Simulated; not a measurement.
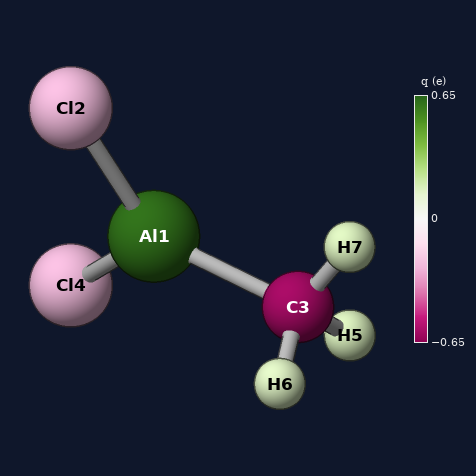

Atoms are coloured by their Mulliken charges. Computed geometry: PBE0-D4/def2-TZVP optimisation. Properties computed with RKS PBE0-D4/def2-TZVP.

Give the Mulliken charges atom by atom.

```csv
atom,value (e)
Al1,0.61
Cl2,−0.24
C3,−0.59
Cl4,−0.24
H5,0.16
H6,0.15
H7,0.16
```

Mulliken values depend strongly on the basis set and can even reverse the polarity of a bond.

Timing: the PBE0-D4/def2-TZVP vibrational analysis behind this (7 atoms in its input) needed 29 s of wall time on 8 threads of Intel Xeon Platinum 8488C. The host was shared, and the program was a development build.
